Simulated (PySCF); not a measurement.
## Run report: C$_{2}$H$_{8}$P (charge +1), geometry relaxation

The run: geometry relaxation of C$_{2}$H$_{8}$P, charge +1. Method and program: PBE0-D3(BJ)/def2-SVPD geometry optimisation, gas phase (PySCF 2.14.0).

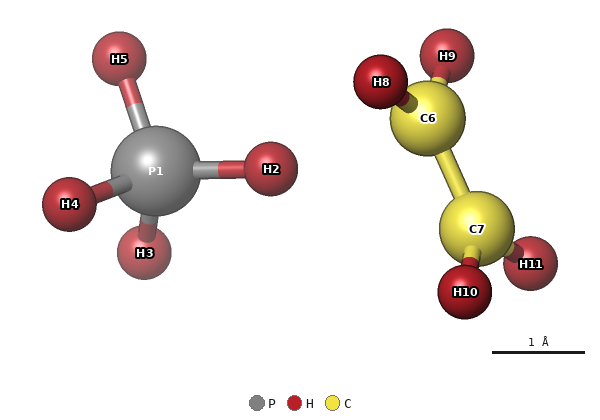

Fig. 1: The structure as given in the input (ball-and-stick view, seen at a tilt; atoms are numbered from 1 in the order of the input).

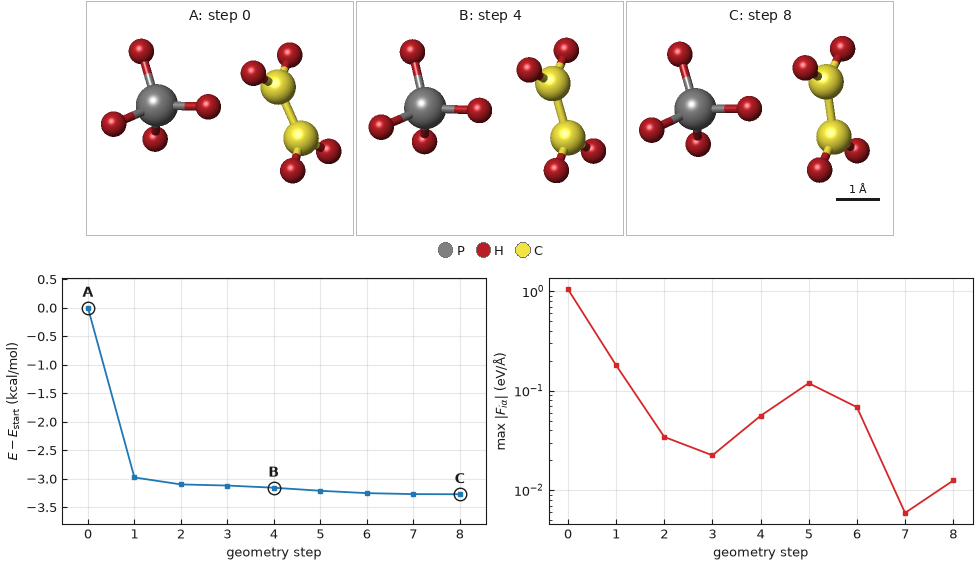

Fig. 2: Frames of the relaxation (ball-and-stick view, seen at a tilt) above the curves, on which the letters mark them (steps are counted from 0).

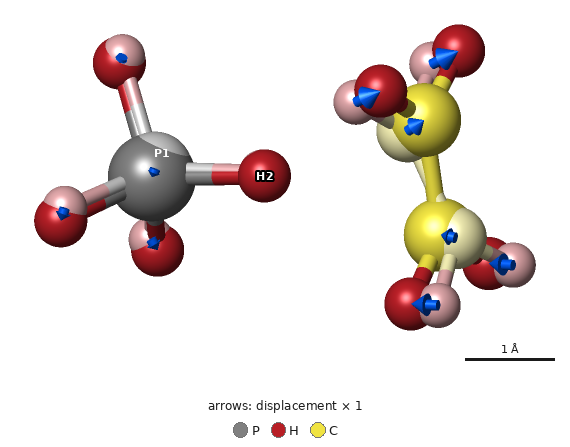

Fig. 3: Start (faint) and end (solid) with the displacements as blue arrows, at true length (ball-and-stick view, seen at a tilt). The two geometries are laid on each other by the best rigid fit. H9 moves most after the best rigid fit: 0.38 Å. Largest moves by element: H 0.38 Å, C 0.26 Å, P 0.10 Å. Among the contacts that change: P1–H2 1.382 → 1.451 Å, P1–H3 1.383 → 1.410 Å, C6–H9 1.068 → 1.093 Å, P1–H4 1.392 → 1.410 Å. Among the angles that change: H2–P1–H3 114.1° → 110.8°, H4–P1–H5 105.3° → 107.8°. Over 8 geometry steps the energy falls by 3.27 kcal/mol. The largest force component goes from 1.1 to 0.013 eV/Å. (Atoms are counted from 1 in the order of the input.)

The input and output of the run follow.

### Input
```
{"job": {"xc": "PBE0", "basis": "def2-SVPD", "d3": "d3bj", "grid": 2, "kind": "geom", "shake": 0.01}, "charge": 1, "multiplicity": 1, "parts": [{"atoms": "0-4", "charge": 1, "multiplicity": 1}, {"atoms": "5-10", "charge": 0, "multiplicity": 1}]}
P      0.124766    -0.159213    -0.187895
H      1.189279    -0.152575     0.694048
H     -0.865700    -1.071171     0.129363
H     -0.485803     1.091167    -0.213966
H      0.505027    -0.405159    -1.487889
C      3.010780    -0.060654     1.526193
C      2.597006    -0.294576     2.763331
H      3.176467     0.944218     1.151019
H      3.365131    -0.861887     0.914538
H      2.305671     0.507443     3.436484
H      2.507687    -1.291895     3.176241
```

The first line tells a small driver script what to run in PySCF; the rest is the geometry in Å.

Command:
```bash
OMP_NUM_THREADS=1 python <driver script> task.json out
```

### The program's output
```
step   0  E = -421.64956087  max force = 0.020441
step   1  E = -421.65430307  max force = 0.003510
step   2  E = -421.65449728  max force = 0.000667
step   3  E = -421.65452908  max force = 0.000436
step   4  E = -421.65458971  max force = 0.001086
step   5  E = -421.65467510  max force = 0.002316
step   6  E = -421.65474117  max force = 0.001328
step   7  E = -421.65476797  max force = 0.000115
step   8  E = -421.65477243  max force = 0.000243
optimisation converged
```

### Trajectory as extended XYZ (Å, eV, eV/Å), 9 frames, from step=0 to step=8
```
11
Properties=species:S:1:pos:R:3:forces:R:3 step=0 energy=-11473.66897
P     0.1248   -0.1592   -0.1879   -1.0272   0.4317  -0.5594
H     1.1893   -0.1526    0.6940    1.0511  -0.1336   0.9105
H    -0.8657   -1.0712    0.1294   -0.3795  -0.4972   0.2483
H    -0.4858    1.0912   -0.2140   -0.1849   0.4141   0.0634
H     0.5050   -0.4052   -1.4879    0.3523  -0.2323  -0.7405
C     3.0108   -0.0607    1.5262    0.3512   0.4103   0.0677
C     2.5970   -0.2946    2.7633   -0.4414   0.1550   0.5826
H     3.1765    0.9442    1.1510   -0.0504   0.3445  -0.0646
H     3.3651   -0.8619    0.9145    0.2723  -0.7452  -0.6259
H     2.3057    0.5074    3.4365   -0.0027   0.2391   0.0997
H     2.5077   -1.2919    3.1762    0.0591  -0.3864   0.0182
11
Properties=species:S:1:pos:R:3:forces:R:3 step=1 energy=-11473.79801
P    -0.0215   -0.1682   -0.1029    0.0538  -0.0436   0.0584
H     1.1169   -0.1954    0.8097   -0.1255   0.0324  -0.1307
H    -0.9962   -1.1302    0.2660    0.1210   0.1400  -0.0782
H    -0.6381    1.1072   -0.1047    0.0607  -0.1559  -0.0046
H     0.4041   -0.4503   -1.4261   -0.0878   0.0335   0.1805
C     3.1821   -0.0351    1.4426   -0.0646   0.0115  -0.1139
C     2.6780   -0.2633    2.6596   -0.0167  -0.0661   0.0967
H     3.3218    0.9826    1.0682    0.0463   0.0188  -0.0059
H     3.5266   -0.8537    0.8043    0.0446  -0.0031   0.0127
H     2.3853    0.5563    3.3202   -0.0194   0.0085  -0.0015
H     2.5877   -1.2770    3.0600   -0.0124   0.0240  -0.0135
11
Properties=species:S:1:pos:R:3:forces:R:3 step=2 energy=-11473.80329
P    -0.0148   -0.1679   -0.0947    0.0343  -0.0070   0.0288
H     1.1239   -0.1861    0.8046   -0.0140   0.0071  -0.0227
H    -0.9838   -1.1242    0.2707    0.0006   0.0002   0.0017
H    -0.6342    1.0977   -0.0993   -0.0087   0.0042   0.0019
H     0.3968   -0.4497   -1.4131   -0.0121  -0.0020   0.0006
C     3.1745   -0.0357    1.4355    0.0236  -0.0098   0.0123
C     2.6668   -0.2655    2.6526    0.0192   0.0138  -0.0004
H     3.3301    0.9817    1.0644   -0.0035   0.0016   0.0058
H     3.5349   -0.8543    0.8058    0.0021  -0.0054  -0.0047
H     2.3720    0.5543    3.3126   -0.0238  -0.0009  -0.0100
H     2.5758   -1.2786    3.0526   -0.0177  -0.0017  -0.0133
11
Properties=species:S:1:pos:R:3:forces:R:3 step=3 energy=-11473.80416
P    -0.0132   -0.1674   -0.0908    0.0072   0.0083   0.0019
H     1.1290   -0.1810    0.8005    0.0125  -0.0014   0.0079
H    -0.9790   -1.1241    0.2783   -0.0099  -0.0176   0.0180
H    -0.6361    1.0960   -0.0949   -0.0117   0.0168   0.0040
H     0.3900   -0.4502   -1.4104    0.0001  -0.0053  -0.0224
C     3.1820   -0.0372    1.4352    0.0076   0.0145   0.0180
C     2.6640   -0.2653    2.6484   -0.0164  -0.0105  -0.0189
H     3.3380    0.9810    1.0665    0.0102  -0.0047  -0.0045
H     3.5441   -0.8559    0.8064    0.0074   0.0028   0.0072
H     2.3586    0.5538    3.3046   -0.0019   0.0023  -0.0109
H     2.5643   -1.2787    3.0452   -0.0051  -0.0051  -0.0004
11
Properties=species:S:1:pos:R:3:forces:R:3 step=4 energy=-11473.80581
P    -0.0104   -0.1657   -0.0809   -0.0553   0.0271  -0.0559
H     1.1431   -0.1692    0.7906    0.0538  -0.0138   0.0554
H    -0.9662   -1.1256    0.3035   -0.0113  -0.0294   0.0356
H    -0.6427    1.0931   -0.0814   -0.0068   0.0181   0.0066
H     0.3703   -0.4519   -1.4058    0.0111  -0.0049  -0.0365
C     3.2013   -0.0374    1.4359    0.0053  -0.0227  -0.0097
C     2.6486   -0.2680    2.6330   -0.0418   0.0294  -0.0330
H     3.3673    0.9800    1.0692    0.0132  -0.0050   0.0137
H     3.5745   -0.8570    0.8145    0.0160   0.0092   0.0061
H     2.3240    0.5529    3.2776    0.0063  -0.0080   0.0138
H     2.5313   -1.2818    3.0238    0.0094  -0.0001   0.0039
11
Properties=species:S:1:pos:R:3:forces:R:3 step=5 energy=-11473.80813
P    -0.0089   -0.1624   -0.0634   -0.1191   0.0318  -0.1097
H     1.1687   -0.1500    0.7724    0.0824  -0.0222   0.0862
H    -0.9415   -1.1299    0.3580   -0.0024  -0.0255   0.0399
H    -0.6580    1.0884   -0.0523    0.0044   0.0081   0.0073
H     0.3274   -0.4554   -1.3993    0.0140   0.0003  -0.0288
C     3.2426   -0.0416    1.4355   -0.0039   0.0536   0.0151
C     2.6131   -0.2667    2.5949   -0.0372  -0.0573  -0.0196
H     3.4339    0.9770    1.0855    0.0277  -0.0095  -0.0211
H     3.6456   -0.8616    0.8335    0.0051   0.0168   0.0194
H     2.2527    0.5512    3.2243    0.0266   0.0129  -0.0086
H     2.4665   -1.2815    2.9733    0.0025  -0.0088   0.0197
11
Properties=species:S:1:pos:R:3:forces:R:3 step=6 energy=-11473.80993
P    -0.0142   -0.1611   -0.0553   -0.0683   0.0116  -0.0649
H     1.1813   -0.1428    0.7606    0.0391  -0.0142   0.0469
H    -0.9280   -1.1338    0.3962   -0.0011  -0.0125   0.0204
H    -0.6714    1.0856   -0.0320    0.0064   0.0045   0.0054
H     0.2926   -0.4578   -1.3983    0.0075   0.0021  -0.0121
C     3.2771   -0.0396    1.4416   -0.0044  -0.0058  -0.0133
C     2.5908   -0.2684    2.5676   -0.0320   0.0056  -0.0238
H     3.4899    0.9769    1.0985    0.0144  -0.0016   0.0092
H     3.7002   -0.8603    0.8553    0.0115   0.0089   0.0080
H     2.2085    0.5524    3.1804    0.0162  -0.0007   0.0146
H     2.4210   -1.2834    2.9365    0.0108   0.0020   0.0096
11
Properties=species:S:1:pos:R:3:forces:R:3 step=7 energy=-11473.81066
P    -0.0214   -0.1625   -0.0543   -0.0058  -0.0057  -0.0034
H     1.1812   -0.1465    0.7572   -0.0036  -0.0017   0.0017
H    -0.9276   -1.1367    0.4109   -0.0041   0.0002  -0.0024
H    -0.6779    1.0845   -0.0228    0.0045  -0.0002   0.0024
H     0.2748   -0.4589   -1.4002    0.0005   0.0012   0.0004
C     3.2950   -0.0379    1.4444    0.0029  -0.0013  -0.0020
C     2.5813   -0.2666    2.5534   -0.0054   0.0049  -0.0033
H     3.5206    0.9786    1.1102    0.0059   0.0000   0.0017
H     3.7305   -0.8581    0.8669    0.0015   0.0023  -0.0002
H     2.1939    0.5550    3.1622    0.0022  -0.0021   0.0053
H     2.4034   -1.2814    2.9194    0.0015   0.0024  -0.0002
11
Properties=species:S:1:pos:R:3:forces:R:3 step=8 energy=-11473.81078
P    -0.0249   -0.1646   -0.0544    0.0105  -0.0084   0.0125
H     1.1780   -0.1512    0.7576   -0.0112   0.0017  -0.0084
H    -0.9320   -1.1380    0.4110   -0.0048   0.0023  -0.0068
H    -0.6785    1.0838   -0.0203    0.0024  -0.0001   0.0016
H     0.2707   -0.4593   -1.4009   -0.0003   0.0002   0.0025
C     3.3009   -0.0356    1.4457    0.0012  -0.0012   0.0009
C     2.5807   -0.2643    2.5504    0.0019   0.0009  -0.0003
H     3.5311    0.9803    1.1128   -0.0003   0.0019   0.0044
H     3.7380   -0.8562    0.8700    0.0003  -0.0002  -0.0015
H     2.1922    0.5559    3.1603    0.0020   0.0031  -0.0025
H     2.4011   -1.2794    2.9146   -0.0017  -0.0003  -0.0024
```

### Summary

- outcome: converged
- total energy: −421.654772 hartree
- point group: C1
- hardware: 1 CPU thread, shared host
- wall time: 42 s
- peak memory: 0.56 GiB

Hardware used: one thread of Arm Neoverse V2. The machine was shared with other jobs.
